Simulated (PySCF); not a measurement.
CH4F2O3Si: geometry relaxation

- system: CH4F2O3Si, SMILES O[Si](O)(O)C(F)F
- method: PBE0-D3(BJ)/def2-SVP geometry optimisation, gas phase (PySCF 2.14.0)

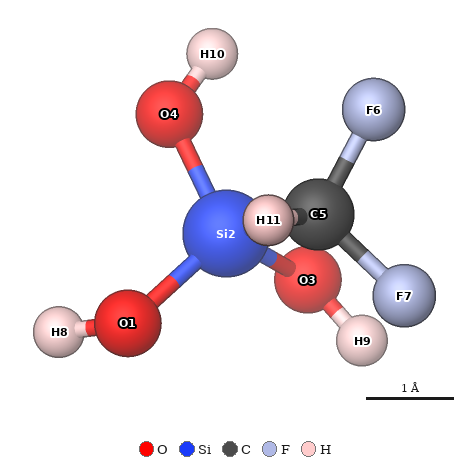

Figure 1. The structure as given in the input (ball-and-stick view, seen at a tilt; atoms are numbered from 1 in the order of the input). Bond lengths as drawn: C–F 1.37 Å, C–H 1.11 Å, C–Si 1.93 Å, H–O 0.94 to 0.96 Å and O–Si 1.60 to 1.63 Å.

### The input
```
{"job": {"xc": "PBE0", "basis": "def2-SVP", "d3": "d3bj", "grid": 1, "shake": 0.01, "kind": "geom"}, "charge": 0, "multiplicity": 1}
O     -0.745990    -0.724460     1.533240
Si    -0.521880    -0.110960     0.046950
O     -0.759850    -1.145830    -1.185180
O     -1.459480     1.157980    -0.189180
C      1.343140     0.390780     0.120710
F      1.620400     1.416630    -0.743500
F      2.163060    -0.638800    -0.254260
H     -1.633970    -0.831590     1.858610
H     -0.138420    -1.861330    -1.312240
H     -1.519250     1.603620    -1.016520
H      1.690360     0.718130     1.125710
```

The first line tells a small driver script what to run in PySCF; the rest is the geometry in Å.

Hardware: 1 CPU thread, shared host.

Command:
```bash
OMP_NUM_THREADS=1 python <driver script> task.json out
```

### The program's output
```
step   0  E = -754.45718400  max force = 0.037355
step   1  E = -754.46132627  max force = 0.005501
step   2  E = -754.46157471  max force = 0.001549
step   3  E = -754.46171776  max force = 0.001767
step   4  E = -754.46180495  max force = 0.001501
step   5  E = -754.46187120  max force = 0.001283
step   6  E = -754.46190955  max force = 0.000945
step   7  E = -754.46192977  max force = 0.000756
step   8  E = -754.46193861  max force = 0.000622
step   9  E = -754.46194133  max force = 0.000614
step  10  E = -754.46194912  max force = 0.000798
step  11  E = -754.46196180  max force = 0.000668
step  12  E = -754.46197250  max force = 0.000575
step  13  E = -754.46198325  max force = 0.000525
step  14  E = -754.46199554  max force = 0.000495
step  15  E = -754.46200292  max force = 0.000265
optimisation converged
```

### Trajectory as extended XYZ (Å, eV, eV/Å), 16 frames, from step=0 to step=15
```
11
Properties=species:S:1:pos:R:3:forces:R:3 step=0 energy=-20529.82567
O    -0.7460   -0.7245    1.5332    0.1680  -0.1467   0.4744
Si   -0.5219   -0.1110    0.0469    1.9209  -0.3797   0.0018
O    -0.7599   -1.1458   -1.1852   -0.3278  -0.3280  -0.5454
O    -1.4595    1.1580   -0.1892   -1.0110   0.8613   0.8623
C     1.3431    0.3908    0.1207    0.4166   0.2178  -0.0510
F     1.6204    1.4166   -0.7435   -0.3375  -0.0443   0.0628
F     2.1631   -0.6388   -0.2543   -0.2873  -0.2175   0.0661
H    -1.6340   -0.8316    1.8586   -0.5006  -0.1160   0.2060
H    -0.1384   -1.8613   -1.3122    0.2239  -0.1911  -0.0142
H    -1.5192    1.6036   -1.0165   -0.0403   0.4153  -0.9321
H     1.6904    0.7181    1.1257   -0.2248  -0.0711  -0.1307
11
Properties=species:S:1:pos:R:3:forces:R:3 step=1 energy=-20529.93839
O    -0.7134   -0.6630    1.6536   -0.0178   0.0267   0.0734
Si   -0.4821   -0.0738    0.1372   -0.0526  -0.0093  -0.1670
O    -0.8014   -1.1430   -1.0804   -0.0298  -0.0446   0.0164
O    -1.4585    1.2347   -0.0534   -0.0307   0.1145  -0.0773
C     1.3742    0.3485   -0.0089   -0.2829  -0.1193   0.0007
F     1.5280    1.2749   -0.9940    0.0701   0.0463  -0.0212
F     2.0274   -0.7875   -0.3995    0.0828  -0.0298   0.0091
H    -1.6213   -0.7519    1.9646    0.0975   0.0061  -0.0550
H    -0.1457   -1.8365   -1.2157   -0.0011   0.0952   0.0094
H    -1.5406    1.6440   -0.9227    0.0558  -0.1590   0.1343
H     1.8646    0.7231    0.9021    0.1086   0.0732   0.0772
11
Properties=species:S:1:pos:R:3:forces:R:3 step=2 energy=-20529.94515
O    -0.7015   -0.6541    1.6546    0.0337   0.0245   0.0249
Si   -0.4888   -0.0731    0.1326    0.0170  -0.0243  -0.0797
O    -0.8128   -1.1441   -1.0808   -0.0630  -0.0027   0.0178
O    -1.4659    1.2337   -0.0564   -0.0146   0.0507   0.0547
C     1.3669    0.3458   -0.0075   -0.0037  -0.0031   0.0729
F     1.5377    1.2694   -0.9939    0.0117   0.0109  -0.0389
F     2.0307   -0.7905   -0.3834    0.0008  -0.0274  -0.0084
H    -1.6053   -0.7474    1.9702   -0.0044  -0.0133  -0.0033
H    -0.1439   -1.8211   -1.2248    0.0447   0.0195  -0.0131
H    -1.5458    1.6220   -0.9318    0.0064  -0.0439  -0.0338
H     1.8598    0.7287    0.9040   -0.0288   0.0092   0.0070
11
Properties=species:S:1:pos:R:3:forces:R:3 step=3 energy=-20529.94904
O    -0.6842   -0.6401    1.6585    0.0161   0.0185  -0.0073
Si   -0.4932   -0.0701    0.1291    0.0439  -0.0287   0.0142
O    -0.8214   -1.1456   -1.0782   -0.0493  -0.0038   0.0079
O    -1.4742    1.2335   -0.0609    0.0000   0.0250   0.0831
C     1.3609    0.3451   -0.0052    0.0821   0.0451   0.0213
F     1.5466    1.2569   -1.0019   -0.0008  -0.0245   0.0043
F     2.0262   -0.7982   -0.3614   -0.0213   0.0030   0.0035
H    -1.5837   -0.7451    1.9807   -0.0369  -0.0240   0.0195
H    -0.1316   -1.7974   -1.2389    0.0444  -0.0089  -0.0208
H    -1.5592    1.5920   -0.9474   -0.0324   0.0137  -0.0909
H     1.8451    0.7385    0.9083   -0.0457  -0.0153  -0.0348
11
Properties=species:S:1:pos:R:3:forces:R:3 step=4 energy=-20529.95141
O    -0.6727   -0.6261    1.6639   -0.0146   0.0140  -0.0233
Si   -0.4953   -0.0661    0.1285    0.0351  -0.0145   0.0649
O    -0.8245   -1.1484   -1.0727   -0.0081  -0.0140  -0.0041
O    -1.4841    1.2326   -0.0655    0.0244   0.0169   0.0304
C     1.3591    0.3474   -0.0039    0.0772   0.0518  -0.0285
F     1.5588    1.2429   -1.0129   -0.0155  -0.0361   0.0264
F     2.0238   -0.8037   -0.3372   -0.0271   0.0084   0.0055
H    -1.5690   -0.7487    1.9898   -0.0183  -0.0209   0.0115
H    -0.1137   -1.7731   -1.2525    0.0185  -0.0091  -0.0153
H    -1.5856    1.5603   -0.9632   -0.0451   0.0138  -0.0484
H     1.8344    0.7524    0.9083   -0.0265  -0.0102  -0.0191
11
Properties=species:S:1:pos:R:3:forces:R:3 step=5 energy=-20529.95322
O    -0.6654   -0.6118    1.6701   -0.0281   0.0066  -0.0217
Si   -0.4948   -0.0610    0.1304   -0.0031   0.0038   0.0660
O    -0.8190   -1.1521   -1.0651    0.0249  -0.0105  -0.0104
O    -1.4939    1.2307   -0.0711    0.0446   0.0004  -0.0269
C     1.3596    0.3533   -0.0025    0.0212   0.0366  -0.0372
F     1.5692    1.2281   -1.0262   -0.0149  -0.0238   0.0258
F     2.0206   -0.8069   -0.3113   -0.0082   0.0043   0.0037
H    -1.5588   -0.7585    1.9951    0.0031  -0.0117  -0.0016
H    -0.0881   -1.7478   -1.2648   -0.0075  -0.0046  -0.0018
H    -1.6251    1.5237   -0.9782   -0.0381  -0.0002   0.0090
H     1.8271    0.7719    0.9064    0.0061  -0.0009  -0.0048
11
Properties=species:S:1:pos:R:3:forces:R:3 step=6 energy=-20529.95426
O    -0.6644   -0.6020    1.6749   -0.0177  -0.0005  -0.0069
Si   -0.4927   -0.0570    0.1338   -0.0318   0.0144   0.0285
O    -0.8080   -1.1558   -1.0582    0.0328   0.0012  -0.0092
O    -1.5005    1.2278   -0.0767    0.0433  -0.0122  -0.0486
C     1.3612    0.3616   -0.0013   -0.0260   0.0122  -0.0128
F     1.5734    1.2194   -1.0368   -0.0102  -0.0002   0.0064
F     2.0203   -0.8043   -0.2925    0.0100  -0.0059   0.0004
H    -1.5560   -0.7715    1.9943    0.0129  -0.0020  -0.0099
H    -0.0643   -1.7318   -1.2696   -0.0175  -0.0025   0.0094
H    -1.6643    1.4914   -0.9880   -0.0182  -0.0118   0.0372
H     1.8265    0.7917    0.9027    0.0224   0.0074   0.0054
11
Properties=species:S:1:pos:R:3:forces:R:3 step=7 energy=-20529.95481
O    -0.6658   -0.5966    1.6784    0.0016  -0.0050   0.0095
Si   -0.4902   -0.0549    0.1371   -0.0353   0.0126  -0.0128
O    -0.7948   -1.1598   -1.0526    0.0205   0.0116  -0.0056
O    -1.5042    1.2232   -0.0829    0.0237  -0.0141  -0.0328
C     1.3621    0.3717    0.0001   -0.0389  -0.0086   0.0166
F     1.5698    1.2186   -1.0440   -0.0031   0.0165  -0.0123
F     2.0231   -0.7960   -0.2810    0.0158  -0.0058  -0.0009
H    -1.5562   -0.7848    1.9900    0.0097   0.0031  -0.0093
H    -0.0447   -1.7265   -1.2663   -0.0121  -0.0042   0.0136
H    -1.6969    1.4634   -0.9949   -0.0005  -0.0151   0.0289
H     1.8290    0.8111    0.8988    0.0185   0.0090   0.0051
11
Properties=species:S:1:pos:R:3:forces:R:3 step=8 energy=-20529.95505
O    -0.6656   -0.5941    1.6807    0.0154  -0.0060   0.0163
Si   -0.4883   -0.0548    0.1391   -0.0171   0.0035  -0.0320
O    -0.7818   -1.1650   -1.0485    0.0038   0.0146  -0.0036
O    -1.5082    1.2159   -0.0903   -0.0019  -0.0074  -0.0033
C     1.3612    0.3836    0.0018   -0.0221  -0.0181   0.0260
F     1.5610    1.2246   -1.0483    0.0014   0.0191  -0.0180
F     2.0290   -0.7822   -0.2738    0.0092   0.0023  -0.0001
H    -1.5550   -0.7974    1.9855    0.0016   0.0038  -0.0036
H    -0.0287   -1.7291   -1.2575   -0.0017  -0.0076   0.0122
H    -1.7222    1.4369   -1.0018    0.0076  -0.0115   0.0040
H     1.8297    0.8312    0.8959    0.0038   0.0072   0.0021
11
Properties=species:S:1:pos:R:3:forces:R:3 step=9 energy=-20529.95512
O    -0.6618   -0.5922    1.6828    0.0222  -0.0052   0.0140
Si   -0.4864   -0.0566    0.1398    0.0121  -0.0081  -0.0316
O    -0.7644   -1.1744   -1.0443   -0.0111   0.0112  -0.0028
O    -1.5168    1.2018   -0.1017   -0.0303   0.0023   0.0263
C     1.3581    0.4021    0.0041    0.0076  -0.0178   0.0168
F     1.5471    1.2380   -1.0523    0.0045   0.0115  -0.0125
F     2.0395   -0.7581   -0.2643   -0.0036   0.0139   0.0024
H    -1.5488   -0.8138    1.9812   -0.0064   0.0029   0.0041
H    -0.0082   -1.7374   -1.2434    0.0085  -0.0106   0.0079
H    -1.7517    1.3991   -1.0128    0.0105  -0.0041  -0.0239
H     1.8247    0.8611    0.8937   -0.0141   0.0040  -0.0007
11
Properties=species:S:1:pos:R:3:forces:R:3 step=10 energy=-20529.95533
O    -0.6562   -0.5933    1.6831    0.0175  -0.0016   0.0043
Si   -0.4857   -0.0599    0.1384    0.0307  -0.0144  -0.0136
O    -0.7537   -1.1827   -1.0428   -0.0133   0.0047  -0.0033
O    -1.5257    1.1886   -0.1093   -0.0411   0.0075   0.0360
C     1.3543    0.4159    0.0055    0.0278  -0.0074  -0.0017
F     1.5362    1.2517   -1.0530    0.0041  -0.0001  -0.0009
F     2.0483   -0.7378   -0.2593   -0.0126   0.0181   0.0041
H    -1.5413   -0.8234    1.9803   -0.0091   0.0008   0.0086
H     0.0035   -1.7473   -1.2329    0.0121  -0.0108   0.0037
H    -1.7646    1.3756   -1.0213    0.0066   0.0017  -0.0349
H     1.8160    0.8820    0.8941   -0.0226   0.0015  -0.0023
11
Properties=species:S:1:pos:R:3:forces:R:3 step=11 energy=-20529.95568
O    -0.6497   -0.5932    1.6829    0.0054   0.0008  -0.0083
Si   -0.4858   -0.0624    0.1361    0.0289  -0.0108   0.0113
O    -0.7494   -1.1886   -1.0426   -0.0032  -0.0014  -0.0050
O    -1.5340    1.1791   -0.1138   -0.0343   0.0016   0.0232
C     1.3514    0.4239    0.0061    0.0298   0.0085  -0.0207
F     1.5326    1.2600   -1.0528    0.0002  -0.0100   0.0112
F     2.0534   -0.7255   -0.2546   -0.0122   0.0139   0.0046
H    -1.5331   -0.8271    1.9827   -0.0056   0.0003   0.0082
H     0.0095   -1.7520   -1.2298    0.0078  -0.0096   0.0024
H    -1.7696    1.3611   -1.0280    0.0019   0.0055  -0.0249
H     1.8059    0.8941    0.8963   -0.0186   0.0011  -0.0020
11
Properties=species:S:1:pos:R:3:forces:R:3 step=12 energy=-20529.95597
O    -0.6431   -0.5928    1.6827   -0.0047   0.0009  -0.0145
Si   -0.4855   -0.0652    0.1339    0.0166  -0.0043   0.0231
O    -0.7424   -1.1963   -1.0418    0.0076  -0.0048  -0.0048
O    -1.5450    1.1669   -0.1192   -0.0213  -0.0080   0.0045
C     1.3483    0.4340    0.0066    0.0159   0.0191  -0.0296
F     1.5288    1.2696   -1.0530   -0.0027  -0.0123   0.0154
F     2.0592   -0.7105   -0.2486   -0.0059   0.0047   0.0049
H    -1.5243   -0.8318    1.9853    0.0005   0.0015   0.0052
H     0.0191   -1.7574   -1.2260    0.0023  -0.0057   0.0031
H    -1.7778    1.3436   -1.0354    0.0005   0.0063  -0.0076
H     1.7940    0.9093    0.8983   -0.0088   0.0027   0.0002
11
Properties=species:S:1:pos:R:3:forces:R:3 step=13 energy=-20529.95626
O    -0.6352   -0.5927    1.6827   -0.0103   0.0003  -0.0160
Si   -0.4846   -0.0700    0.1314    0.0046   0.0010   0.0254
O    -0.7277   -1.2089   -1.0397    0.0122  -0.0062  -0.0031
O    -1.5615    1.1462   -0.1279   -0.0076  -0.0156  -0.0072
C     1.3431    0.4516    0.0070    0.0009   0.0256  -0.0270
F     1.5194    1.2850   -1.0547   -0.0036  -0.0120   0.0140
F     2.0684   -0.6853   -0.2395    0.0008  -0.0045   0.0033
H    -1.5132   -0.8409    1.9874    0.0037   0.0025   0.0028
H     0.0379   -1.7668   -1.2173    0.0008  -0.0020   0.0032
H    -1.7926    1.3155   -1.0463   -0.0006   0.0068   0.0040
H     1.7772    0.9357    0.8996   -0.0008   0.0041   0.0006
11
Properties=species:S:1:pos:R:3:forces:R:3 step=14 energy=-20529.95660
O    -0.6252   -0.5928    1.6833   -0.0118  -0.0010  -0.0133
Si   -0.4831   -0.0779    0.1286   -0.0051   0.0053   0.0197
O    -0.7009   -1.2293   -1.0353    0.0098  -0.0067  -0.0007
O    -1.5863    1.1125   -0.1417    0.0051  -0.0176  -0.0106
C     1.3340    0.4799    0.0074   -0.0106   0.0255  -0.0162
F     1.5011    1.3081   -1.0595   -0.0041  -0.0087   0.0078
F     2.0818   -0.6449   -0.2252    0.0077  -0.0132   0.0015
H    -1.4982   -0.8561    1.9896    0.0035   0.0031   0.0013
H     0.0721   -1.7804   -1.2013    0.0026   0.0017   0.0023
H    -1.8164    1.2711   -1.0624   -0.0013   0.0068   0.0092
H     1.7523    0.9792    0.8992    0.0042   0.0048  -0.0008
11
Properties=species:S:1:pos:R:3:forces:R:3 step=15 energy=-20529.95680
O    -0.6146   -0.5923    1.6851   -0.0108  -0.0030  -0.0084
Si   -0.4810   -0.0883    0.1263   -0.0067   0.0050   0.0109
O    -0.6620   -1.2559   -1.0277    0.0025  -0.0081   0.0014
O    -1.6166    1.0672   -0.1602    0.0094  -0.0091  -0.0049
C     1.3205    0.5174    0.0073   -0.0098   0.0136  -0.0027
F     1.4732    1.3349   -1.0693   -0.0035  -0.0051   0.0001
F     2.0980   -0.5915   -0.2052    0.0109  -0.0132   0.0002
H    -1.4808   -0.8765    1.9918    0.0012   0.0039   0.0006
H     0.1225   -1.7951   -1.1775    0.0040   0.0055  -0.0002
H    -1.8483    1.2103   -1.0830   -0.0013   0.0067   0.0061
H     1.7202    1.0392    0.8950    0.0040   0.0038  -0.0030
```

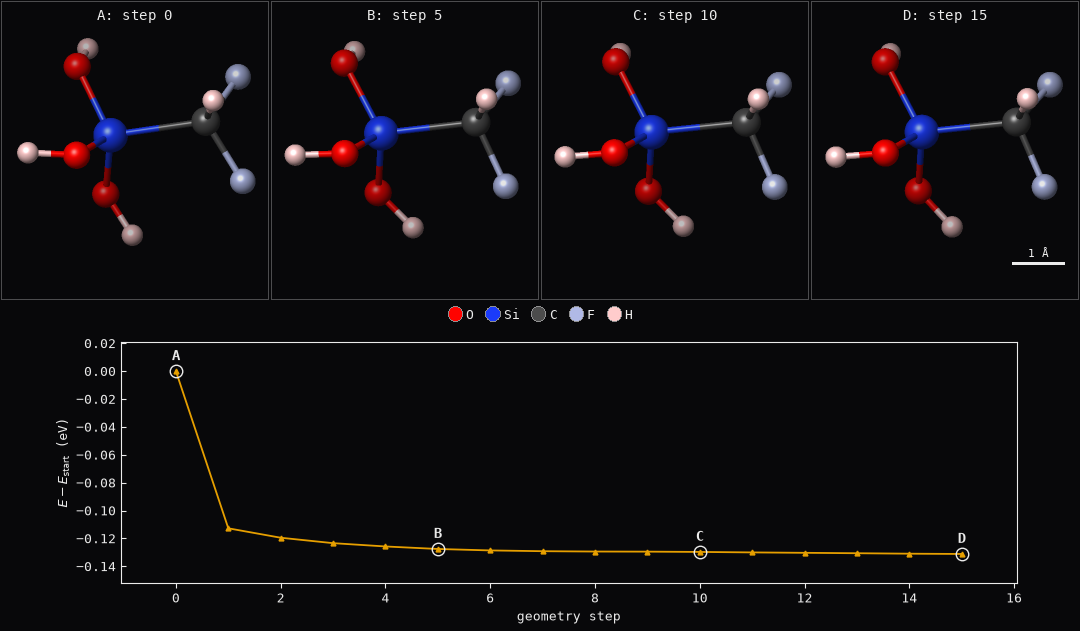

Figure 2. Frames of the relaxation (ball-and-stick view, seen at a tilt) above the curves, on which the letters mark them (steps are counted from 0).

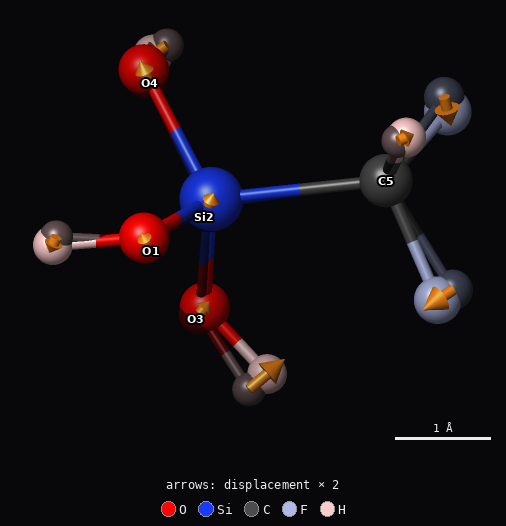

Figure 3. Start (faint) and end (solid) with the displacements as orange arrows, magnified 2 times (ball-and-stick view, seen at a tilt). The two geometries are laid on each other by the best rigid fit. H9 moves most after the best rigid fit: 0.25 Å. By element the largest moves are H 0.25 Å, F 0.20 Å, O 0.11 Å, Si 0.08 Å, C 0.02 Å. Among the contacts that change: Si2–O4 1.595 → 1.645 Å, Si2–C5 1.933 → 1.904 Å, Si2–O3 1.627 → 1.652 Å, O4–H10 0.942 → 0.962 Å. Among the angles that change: Si2–O4–H10 122.9° → 116.0°, Si2–C5–F7 111.9° → 106.8°, Si2–O3–H9 118.8° → 114.5°. The energy falls by 0.131 eV in 15 geometry steps. The largest force component goes from 1.9 to 0.014 eV/Å. (Atoms are counted from 1 in the order of the input.)

### Summary

| quantity | value |
| --- | --- |
| outcome | converged |
| total energy | −754.462003 hartree |
| dipole moment | 1.37 D |
| point group | C1 |
| wall time | 94 s |
| peak memory | 0.51 GiB |

Hardware: one thread of Arm Neoverse V1. The machine was shared with other jobs.
